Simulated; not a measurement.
# Work function of K(100) under Se

PBE in the unnamed code; the work function is that of the covered face.

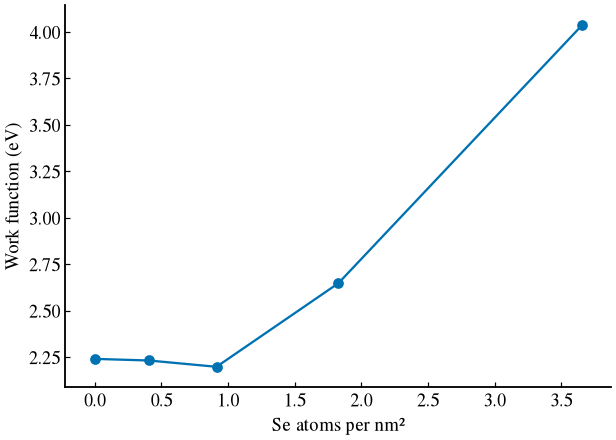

The clean face has 2.24 eV. With Se the work function first falls to 2.20 eV at 0.9 per nm² and then rises to 4.04 eV at 3.7 per nm², the densest layer that was run. Se was placed in hollows in every run. Whether layers this dense form on the real surface, or with other sites, isn't tested.

Values given without a source come from calculations.

Wall times in the study that this comes from, which may hold more runs than are used here (unnamed code, PBE, cutoff 420 eV), all on 4 threads of Arm Neoverse V2, shared host:

| run | formula | atoms | k-mesh | wall time |
| --- | --- | --- | --- | --- |
| relaxation of atoms | K | 5 | 6×6×1 | 12 s |
| relaxation of atoms | K45Se | 46 | 2×2×1 | 17 min |
| relaxation of atoms and DOS | K20Se | 21 | 3×3×1 | 3.5 min |
| relaxation of atoms and DOS | K10Se | 22 | 3×3×1 | 3.6 min |
| relaxation of atoms | K5Se | 6 | 6×6×1 | 54 s |
